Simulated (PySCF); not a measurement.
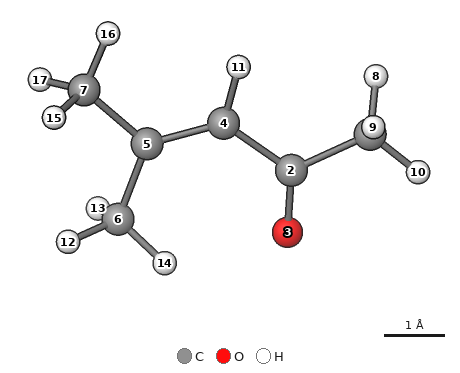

C$_{6}$H$_{10}$O, before the relaxation. Style: ball-and-stick. Shown at a tilt.

The start comes from GFN2-xTB.

The calculation used PySCF 2.14.0, density-fitted response routines, PBE0-D3(BJ)/def2-SVP geometry optimisation, gas phase.

```xyz
17

C     2.8220   -0.1546    0.1261
C     1.4143   -0.6793   -0.0648
O     1.1961   -1.8625   -0.2285
C     0.3928    0.3696   -0.0255
C    -0.9380    0.1960   -0.0319
C    -1.6104   -1.1317   -0.1152
C    -1.8627    1.3698    0.0428
H     3.0598    0.5534   -0.6652
H     2.8956    0.3636    1.0802
H     3.5319   -0.9766    0.1023
H     0.7824    1.3772    0.0390
H    -2.5004   -1.1489    0.5114
H    -1.9229   -1.3105   -1.1446
H    -0.9355   -1.9328    0.1693
H    -2.4308    1.3342    0.9723
H    -1.3232    2.3125    0.0006
H    -2.5778    1.3326   -0.7781
```

What does the optimiser find from here?

The atom that moves furthest after the best rigid fit is H13 (0.34 Å). By element the largest moves are H 0.34 Å, O 0.19 Å, C 0.10 Å. Some distances before and after: C2–C4 1.465 → 1.482 Å, C4–H11 1.082 → 1.095 Å, C1–H10 1.086 → 1.097 Å, C4–C5 1.342 → 1.352 Å. The energy falls by 4.91 kJ/mol in 10 geometry steps. The largest force component goes from 0.54 to 0.012 eV/Å. The run took about 90 core-seconds on a shared host.

Final geometry:

```xyz
17

C     2.8548   -0.1543    0.1064
C     1.4407   -0.6845    0.0278
O     1.2320   -1.8800   -0.0440
C     0.3881    0.3580    0.0451
C    -0.9510    0.1843   -0.0245
C    -1.6293   -1.1432   -0.1369
C    -1.8637    1.3717    0.0021
H     3.0589    0.5176   -0.7427
H     2.9923    0.4397    1.0241
H     3.5636   -0.9910    0.0957
H     0.7578    1.3858    0.1238
H    -2.3462   -1.2666    0.6923
H    -2.2263   -1.1761   -1.0642
H    -0.9117   -1.9693   -0.1335
H    -2.5792    1.2899    0.8375
H    -1.3179    2.3199    0.1001
H    -2.4698    1.4102   -0.9189
```

After the run, drawn alike:

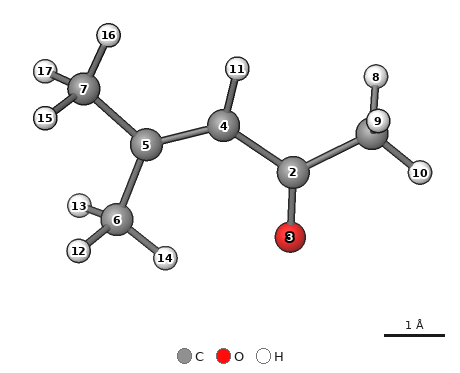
